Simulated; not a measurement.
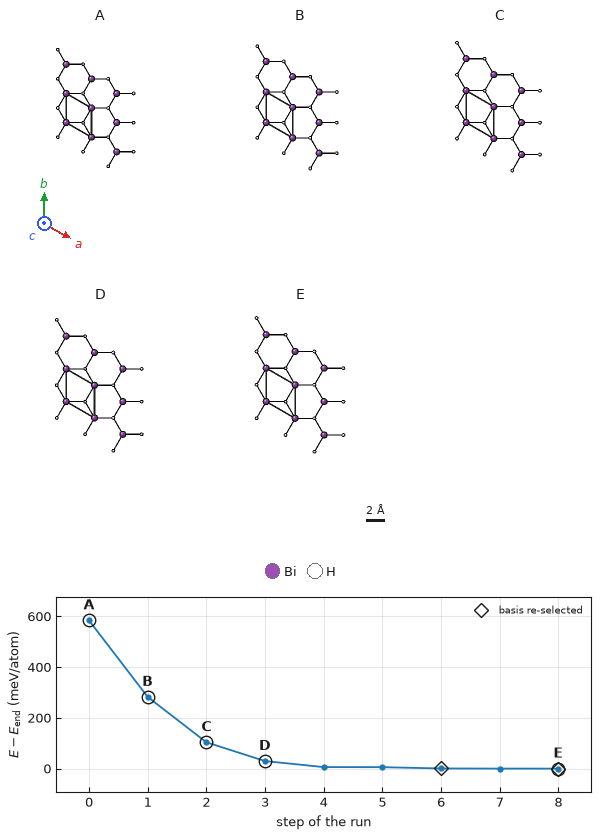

Frames of a relaxation of solid BiH (a generated structure, set up in P-6m2) (coarse preliminary run), marked on the history of the run. A ball-and-stick model of the cell of the calculation, repeated 2 × 2 × 1 with one cell outlined, seen along the c axis.

Computed with DFT PBE, scalar-relativistic, plane waves, PAW.

Input file:
```yaml
crystal:
  lattice:
    - [3.28422345, 0.0, 0.0]
    - [-1.64211173, 2.84422094, 0.0]
    - [0.0, 0.0, 4.15485378]
  atoms:
    - { symbol: Bi, position: [0.0, 0.0, 0.0] }
    - { symbol: H, position: [0.66666667, 0.33333333, 0.0] }
basis:
  ecutwfc: 420
kpoints:
  mp_grid: { grid: [6, 6, 4] }
hamiltonian:
  xc: pbe
scf:
  occupations: { method: gaussian, width: 0.1 }
  lower_state_search: "off"
output:
  forces: true
  stress: true
  eigenvalues: true
relax:
  adjacent_minimum: "off"
  f_tol: 0.04
  max_steps: 70
  cell: { stress_tol: 0.4 }
```

Command:
```bash
dft run input.yaml --threads 1 --pin off --max-ram 2560MiB --backend cpu --events-out ev --progress --plain --runs-dir out
```

> Describe the path.

No atom moves by more than 0.005 Å relative to the cell. The drawn cell changes as follows: a = b 3.284 → 3.765 Å (+14.6 %), c 4.155 → 3.523 Å (−15.2 %); the volume changes by +11.4 %. Among the contacts that change: Bi1–H2 1.896 → 2.174 Å. The space group stays P-6m2 (No. 187). After 6 accepted moves (8 points after the start) the energy has fallen by 584 meV per atom. All forces vanish by symmetry, so only the cell relaxes. The pressure goes from 20.96 to 0.02 GPa. At 2 points the geometry stayed and the basis and grid were re-selected for the new cell (energy shift of 5.2 meV per atom at most each time). From step 0 to 1: volume +9.1 %, energy −301 meV per atom. From step 1 to 2: volume +3.7 %, energy −179 meV per atom. From step 2 to 3: volume −0.7 %, energy −74.1 meV per atom. From step 3 to 8: volume −0.8 %, energy −29.7 meV per atom.

```tsv
step	E − E(0), meV/atom	pressure, GPa	volume, Å³/atom	note
0	0.00	20.96	19.405	
1	-301.48	9.83	21.170	
2	-480.14	3.31	21.952	
3	-554.27	0.99	21.789	
4	-577.91	0.58	21.227	
5	-578.23	0.22	21.382	
6	-583.39	0.55	21.382	same geometry, new basis
7	-583.86	0.02	21.623	
8	-583.99	0.02	21.623	same geometry, new basis
```

Limits of the set-up: the k-point mesh is coarse for a cell with partly filled bands.

Time and hardware: the PBE cell relaxation behind this (2 atoms in its input) took 12 s of wall time on one thread of Arm Neoverse V1, with a peak memory of 0.29 GiB. The host was shared, so the time is rough. The program was a development build.
